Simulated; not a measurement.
GaSi2H7S: molecular dynamics (part 2 of 2)

Continued. System: GaSi2H7S. Method: RKS r2SCAN/6-31G*. The geometry comes from this level: PBE0-D4/def2-TZVP.

Geometry of the input (Å):
```
Si 0.2743  2.4424  -1.2422
S  -1.0954  1.0890  -0.3134
Ga 0.3154  -0.5371  0.1899
Si -0.6202  -2.4431  1.3157
H  -0.5045  3.6355  -1.6590
H  1.3407  2.8594  -0.2964
H  0.9082  1.8290  -2.4368
H  1.8065  -0.2928  -0.2362
H  0.0487  -2.6316  2.6328
H  -0.3937  -3.6726  0.5068
H  -2.0802  -2.2780  1.5388
```

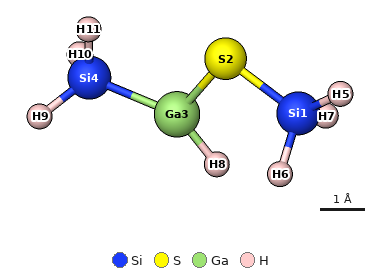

**Figure 1.** The geometry at step 31 of the log (ball-and-stick view, seen at a tilt; atoms are numbered from 1 in the order of the input).

**Trajectory as extended XYZ, continued**
```
11
Properties=species:S:1:pos:R:3:forces:R:3 step=8 time_fs=4.0 energy=-79072.06421 temperature=396.1
Si    0.2651    2.4258   -1.2392    2.1404  -0.8913   2.0509
S    -1.0960    1.0826   -0.3149   -0.5894  -0.0668   0.2593
Ga    0.3126   -0.5346    0.1974    1.4176   0.3286  -0.6139
Si   -0.6101   -2.4276    1.2940    0.5260   0.2425   0.7627
H    -0.3751    3.5998   -1.6430   -1.0473   1.6571  -0.5094
H     1.4528    2.7923   -0.2443   -1.1251  -0.2517  -0.9293
H     0.8439    1.7647   -2.3778    0.4481  -0.3335  -0.8600
H     1.8606   -0.1563   -0.3308   -1.0368  -0.3628   0.4387
H     0.0639   -2.6955    2.6180   -0.1871   0.2378  -0.1966
H    -0.5049   -3.6939    0.5959    0.0681  -0.5862  -0.6128
H    -2.0189   -2.1046    1.4839   -0.6144   0.0263   0.2104
11
Properties=species:S:1:pos:R:3:forces:R:3 step=11 time_fs=5.5 energy=-79072.12974 temperature=451.3
Si    0.2643    2.4184   -1.2356    1.8357  -0.2586   1.2634
S    -1.0969    1.0801   -0.3151   -0.7361  -0.0635   0.3249
Ga    0.3122   -0.5335    0.2000    1.5449   0.4321  -0.7517
Si   -0.6056   -2.4214    1.2867    0.1541  -0.1224   0.6528
H    -0.3644    3.6459   -1.6555   -0.5553   0.7172  -0.1900
H     1.4566    2.7580   -0.2569   -1.0423  -0.1806  -0.8277
H     0.8359    1.7285   -2.3862    0.2668  -0.0921  -0.5433
H     1.8456   -0.1167   -0.3519   -1.0246  -0.4344   0.4895
H     0.0635   -2.7121    2.6060   -0.1803   0.2856  -0.1489
H    -0.5438   -3.7237    0.6078    0.0258  -0.1945  -0.4682
H    -2.0187   -2.0383    1.4706   -0.2886  -0.0886   0.1992
11
Properties=species:S:1:pos:R:3:forces:R:3 step=14 time_fs=7.0 energy=-79072.17639 temperature=491.1
Si    0.2649    2.4108   -1.2309    1.2334   0.3633   0.0432
S    -1.0983    1.0776   -0.3152   -0.8655  -0.0617   0.3820
Ga    0.3123   -0.5323    0.2023    1.4672   0.4776  -0.8111
Si   -0.6010   -2.4152    1.2800   -0.3798  -0.5151   0.4124
H    -0.3656    3.7072   -1.6720   -0.0222  -0.3875   0.1758
H     1.4384    2.7201   -0.2868   -0.6522  -0.0333  -0.4792
H     0.8335    1.6905   -2.4060    0.0163   0.2471  -0.0802
H     1.8090   -0.0862   -0.3626   -0.8129  -0.4474   0.4670
H     0.0593   -2.7226    2.5910   -0.1251   0.2925  -0.0252
H    -0.5820   -3.7575    0.6097    0.0077   0.3239  -0.2530
H    -2.0246   -1.9741    1.4615    0.1330  -0.2595   0.1684
11
Properties=species:S:1:pos:R:3:forces:R:3 step=17 time_fs=8.5 energy=-79072.10365 temperature=429.2
Si    0.2664    2.4035   -1.2262    0.4137   0.6181  -1.2252
S    -1.1002    1.0750   -0.3150   -0.9711  -0.0562   0.4267
Ga    0.3128   -0.5309    0.2043    1.1704   0.4441  -0.7746
Si   -0.5967   -2.4095    1.2736   -0.8788  -0.7772   0.1604
H    -0.3676    3.7608   -1.6849    0.3156  -1.1420   0.4224
H     1.4067    2.6815   -0.3267    0.0750   0.1807   0.1244
H     0.8315    1.6576   -2.4277   -0.1829   0.5329   0.3059
H     1.7551   -0.0653   -0.3634   -0.3886  -0.3839   0.3561
H     0.0524   -2.7269    2.5754   -0.0395   0.2643   0.1392
H    -0.6200   -3.7845    0.6061    0.0245   0.7440  -0.0767
H    -2.0278   -1.9154    1.4560    0.4620  -0.4250   0.1414
11
Properties=species:S:1:pos:R:3:forces:R:3 step=19 time_fs=9.5 energy=-79072.00685 temperature=346.7
Si    0.2676    2.3989   -1.2236   -0.2069   0.6122  -1.9685
S    -1.1019    1.0732   -0.3147   -1.0254  -0.0487   0.4484
Ga    0.3134   -0.5299    0.2055    0.8487   0.3680  -0.6905
Si   -0.5942   -2.4060    1.2694   -1.1224  -0.8537   0.0325
H    -0.3656    3.7838   -1.6889    0.4267  -1.4112   0.5097
H     1.3854    2.6576   -0.3527    0.6777   0.3339   0.6063
H     0.8283    1.6418   -2.4391   -0.2606   0.6528   0.4656
H     1.7140   -0.0560   -0.3595    0.0133  -0.2910   0.2274
H     0.0473   -2.7265    2.5665    0.0198   0.2340   0.2427
H    -0.6451   -3.7942    0.6026    0.0487   0.9106  -0.0051
H    -2.0248   -1.8811    1.4541    0.5804  -0.5069   0.1316
11
Properties=species:S:1:pos:R:3:forces:R:3 step=22 time_fs=11.0 energy=-79071.88232 temperature=240.8
Si    0.2693    2.3924   -1.2209   -0.9097   0.4963  -2.6307
S    -1.1050    1.0706   -0.3140   -1.0785  -0.0323   0.4678
Ga    0.3144   -0.5283    0.2072    0.2363   0.1819  -0.4909
Si   -0.5912   -2.4013    1.2631   -1.2935  -0.8333  -0.0426
H    -0.3549    3.7929   -1.6855    0.4532  -1.5091   0.5410
H     1.3673    2.6281   -0.3795    1.3838   0.4882   1.1538
H     0.8187    1.6297   -2.4476   -0.2884   0.7085   0.5373
H     1.6539   -0.0469   -0.3501    0.7341  -0.0851  -0.0303
H     0.0400   -2.7218    2.5577    0.0878   0.1862   0.3385
H    -0.6817   -3.7923    0.5972    0.0903   0.9622   0.0239
H    -2.0100   -1.8389    1.4535    0.5845  -0.5635   0.1322
11
Properties=species:S:1:pos:R:3:forces:R:3 step=25 time_fs=12.5 energy=-79071.89659 temperature=253.2
Si    0.2703    2.3862   -1.2202   -0.8238   0.3613  -2.3722
S    -1.1088    1.0680   -0.3130   -1.0907  -0.0128   0.4706
Ga    0.3156   -0.5267    0.2088   -0.3226  -0.0129  -0.2910
Si   -0.5891   -2.3972    1.2568   -1.1978  -0.6785   0.0664
H    -0.3347    3.7700   -1.6707    0.3223  -1.2503   0.4594
H     1.3777    2.6088   -0.3825    1.3345   0.4584   1.1071
H     0.8030    1.6327   -2.4448   -0.2150   0.6138   0.4067
H     1.6096   -0.0395   -0.3414    1.3756   0.1264  -0.2769
H     0.0346   -2.7131    2.5560    0.1108   0.1480   0.3201
H    -0.7165   -3.7700    0.5922    0.1214   0.7713  -0.0431
H    -1.9828   -1.8087    1.4559    0.3853  -0.5247   0.1529
11
Properties=species:S:1:pos:R:3:forces:R:3 step=28 time_fs=14.0 energy=-79072.01611 temperature=355.1
Si    0.2708    2.3803   -1.2213    0.0382   0.0944  -1.2436
S    -1.1134    1.0653   -0.3116   -1.0525   0.0074   0.4556
Ga    0.3166   -0.5250    0.2102   -0.4934  -0.0697  -0.2431
Si   -0.5879   -2.3937    1.2505   -0.8503  -0.4156   0.3579
H    -0.3078    3.7209   -1.6462    0.0139  -0.5721   0.2537
H     1.4156    2.5991   -0.3626    0.5731   0.2847   0.5180
H     0.7829    1.6487   -2.4337   -0.0505   0.3793   0.0837
H     1.5941   -0.0297   -0.3383    1.5881   0.2031  -0.3591
H     0.0315   -2.7012    2.5610    0.0892   0.1187   0.1861
H    -0.7487   -3.7315    0.5862    0.1262   0.3579  -0.2023
H    -1.9476   -1.7896    1.4616    0.0180  -0.3880   0.1931
11
Properties=species:S:1:pos:R:3:forces:R:3 step=31 time_fs=15.5 energy=-79072.05828 temperature=391.6
Si    0.2712    2.3745   -1.2234    1.1079  -0.4913   0.2270
S    -1.1186    1.0626   -0.3100   -0.9597   0.0271   0.4223
Ga    0.3175   -0.5234    0.2115   -0.1451   0.0861  -0.4128
Si   -0.5874   -2.3905    1.2445   -0.3595  -0.0930   0.7550
H    -0.2809    3.6601   -1.6163   -0.4673   0.5310  -0.0631
H     1.4658    2.5956   -0.3316   -0.3030   0.0979  -0.1574
H     0.7618    1.6728   -2.4209    0.1712   0.0538  -0.3717
H     1.6120   -0.0158   -0.3426    1.2327   0.0752  -0.2120
H     0.0303   -2.6868    2.5698    0.0455   0.0845  -0.0124
H    -0.7783   -3.6854    0.5756    0.0995  -0.1848  -0.4191
H    -1.9122   -1.7787    1.4714   -0.4221  -0.1865   0.2440
11
Properties=species:S:1:pos:R:3:forces:R:3 step=33 time_fs=16.5 energy=-79072.00169 temperature=344.2
Si    0.2720    2.3704   -1.2247    1.6934  -0.9796   1.0996
S    -1.1225    1.0609   -0.3087   -0.8712   0.0389   0.3910
Ga    0.3181   -0.5223    0.2124    0.2648   0.2674  -0.5980
Si   -0.5873   -2.3883    1.2408   -0.0607   0.1004   1.0077
H    -0.2678    3.6243   -1.5967   -0.8087   1.3270  -0.2773
H     1.4968    2.5946   -0.3118   -0.7418   0.0041  -0.4986
H     0.7494    1.6899   -2.4162    0.3109  -0.1558  -0.6671
H     1.6391   -0.0055   -0.3482    0.7923  -0.0826  -0.0356
H     0.0300   -2.6761    2.5759    0.0189   0.0514  -0.1444
H    -0.7968   -3.6561    0.5639    0.0739  -0.5146  -0.5490
H    -1.8929   -1.7739    1.4808   -0.6719  -0.0566   0.2717
11
Properties=species:S:1:pos:R:3:forces:R:3 step=36 time_fs=18.0 energy=-79071.90792 temperature=265.5
Si    0.2742    2.3636   -1.2260    2.1328  -1.3429   1.8241
S    -1.1288    1.0582   -0.3066   -0.7102   0.0519   0.3338
Ga    0.3190   -0.5206    0.2135    0.8895   0.5472  -0.8687
Si   -0.5871   -2.3851    1.2360    0.1461   0.2467   1.2439
H    -0.2634    3.5959   -1.5727   -1.0792   1.9691  -0.4249
H     1.5294    2.5931   -0.2918   -1.1170  -0.0849  -0.7973
H     0.7366    1.7125   -2.4216    0.4237  -0.3384  -0.9052
H     1.6927    0.0080   -0.3568    0.0917  -0.3204   0.2300
H     0.0300   -2.6592    2.5821    0.0008  -0.0191  -0.2936
H    -0.8233   -3.6220    0.5362    0.0596  -0.7623  -0.6165
H    -1.8765   -1.7676    1.4999   -0.8379   0.0531   0.2743
11
Properties=species:S:1:pos:R:3:forces:R:3 step=39 time_fs=19.5 energy=-79071.95800 temperature=308.6
Si    0.2780    2.3558   -1.2259    1.9098  -0.8297   1.6099
S    -1.1356    1.0556   -0.3043   -0.5298   0.0588   0.2686
Ga    0.3202   -0.5187    0.2143    1.3425   0.7558  -1.0517
Si   -0.5868   -2.3817    1.2321   -0.0615   0.1650   1.2197
H    -0.2813    3.6080   -1.5572   -0.8324   1.4465  -0.2663
H     1.5384    2.5898   -0.2885   -1.1813  -0.1220  -0.8595
H     0.7327    1.7281   -2.4459    0.3630  -0.2859  -0.7410
H     1.7485    0.0148   -0.3605   -0.4616  -0.4815   0.4165
H     0.0301   -2.6428    2.5821    0.0202  -0.1122  -0.3481
H    -0.8484   -3.6035    0.4957    0.1109  -0.6057  -0.4527
H    -1.8776   -1.7603    1.5248   -0.6799   0.0110   0.2044
11
Properties=species:S:1:pos:R:3:forces:R:3 step=42 time_fs=21.0 energy=-79072.06959 temperature=404.5
Si    0.2833    2.3474   -1.2245    1.1865   0.1164   0.7210
S    -1.1428    1.0531   -0.3018   -0.3409   0.0631   0.1983
Ga    0.3218   -0.5165    0.2148    1.5733   0.8689  -1.1290
Si   -0.5865   -2.3782    1.2291   -0.5822  -0.0494   0.9679
H    -0.3167    3.6501   -1.5472   -0.2681   0.2717   0.0174
H     1.5224    2.5840   -0.3033   -0.9411  -0.1084  -0.6902
H     0.7364    1.7379   -2.4856    0.1753  -0.0718  -0.2539
H     1.7948    0.0114   -0.3554   -0.8040  -0.5458   0.5050
H     0.0306   -2.6288    2.5748    0.0781  -0.2183  -0.2966
H    -0.8711   -3.5976    0.4456    0.2187  -0.1839  -0.1121
H    -1.8929   -1.7530    1.5540   -0.2956  -0.1425   0.0721
11
Properties=species:S:1:pos:R:3:forces:R:3 step=44 time_fs=22.0 energy=-79072.09418 temperature=426.4
Si    0.2874    2.3418   -1.2233    0.5360   0.6314  -0.0230
S    -1.1477    1.0514   -0.3000   -0.2128   0.0668   0.1494
Ga    0.3232   -0.5150    0.2149    1.6138   0.8939  -1.1281
Si   -0.5866   -2.3758    1.2275   -0.9781  -0.1873   0.7360
H    -0.3443    3.6832   -1.5407    0.0978  -0.4479   0.1665
H     1.5002    2.5788   -0.3217   -0.5906  -0.0646  -0.4339
H     0.7413    1.7433   -2.5159    0.0352   0.0828   0.1212
H     1.8165    0.0026   -0.3460   -0.9197  -0.5404   0.5155
H     0.0318   -2.6220    2.5663    0.1328  -0.2897  -0.2137
H    -0.8837   -3.5965    0.4103    0.2964   0.1142   0.1386
H    -1.9072   -1.7496    1.5745   -0.0107  -0.2591  -0.0286
11
Properties=species:S:1:pos:R:3:forces:R:3 step=47 time_fs=23.5 energy=-79072.03501 temperature=377.3
Si    0.2938    2.3338   -1.2216   -0.6253   1.0414  -1.1510
S    -1.1552    1.0489   -0.2973   -0.0193   0.0749   0.0744
Ga    0.3256   -0.5124    0.2149    1.5205   0.8615  -1.0575
Si   -0.5874   -2.3724    1.2256   -1.4748  -0.3146   0.3941
H    -0.3833    3.7234   -1.5278    0.4974  -1.1634   0.2838
H     1.4579    2.5701   -0.3559    0.2222   0.0597   0.1653
H     0.7488    1.7531   -2.5582   -0.1326   0.2486   0.5895
H     1.8326   -0.0200   -0.3229   -0.9344  -0.4711   0.4690
H     0.0362   -2.6170    2.5501    0.2221  -0.3865  -0.0562
H    -0.8973   -3.5921    0.3605    0.3857   0.4460   0.4505
H    -1.9282   -1.7494    1.6045    0.3386  -0.3964  -0.1619
11
Properties=species:S:1:pos:R:3:forces:R:3 step=50 time_fs=25.0 energy=-79071.94343 temperature=300.6
Si    0.2997    2.3266   -1.2207   -1.7977   1.1105  -2.0499
S    -1.1627    1.0464   -0.2946    0.1729   0.0837  -0.0011
Ga    0.3286   -0.5095    0.2145    1.2408   0.7475  -0.9073
Si   -0.5893   -2.3692    1.2240   -1.7334  -0.3312   0.1594
H    -0.4118    3.7392   -1.5089    0.7057  -1.4549   0.2965
H     1.4205    2.5627   -0.3865    1.1507   0.2150   0.8507
H     0.7536    1.7682   -2.5882   -0.2181   0.3016   0.8470
H     1.8289   -0.0528   -0.2896   -0.7520  -0.3370   0.3530
H     0.0454   -2.6204    2.5325    0.2903  -0.4557   0.0727
H    -0.9026   -3.5784    0.3201    0.4201   0.5756   0.6228
H    -1.9422   -1.7577    1.6312    0.5207  -0.4552  -0.2439
```

**Key numbers**

- outcome: finished
- mean temperature over the second half: 344 K
- trajectory: 50 steps, 25 fs
- ensemble: nvt_nose_hoover
- temperature in the input: 700 K
- time step: 0.5 fs
- potential energy (last step): −79071.9434 eV
- SCF solution under orbital rotations (last step): stable
- largest force (length of the vector) (last step): 2.944 eV/Å
- dipole moment (last step): 2.04 D
- hardware: 4 threads of Arm Neoverse V2, 23 GiB of memory available, shared host
- wall time: 2.1 min (CPU time 7.9 min)
- peak memory: 0.21 GiB

**Remarks**

So short a trajectory is not equilibrated. The mean temperature stays far from the 700 K of the thermostat over the second half: the run isn't equilibrated.
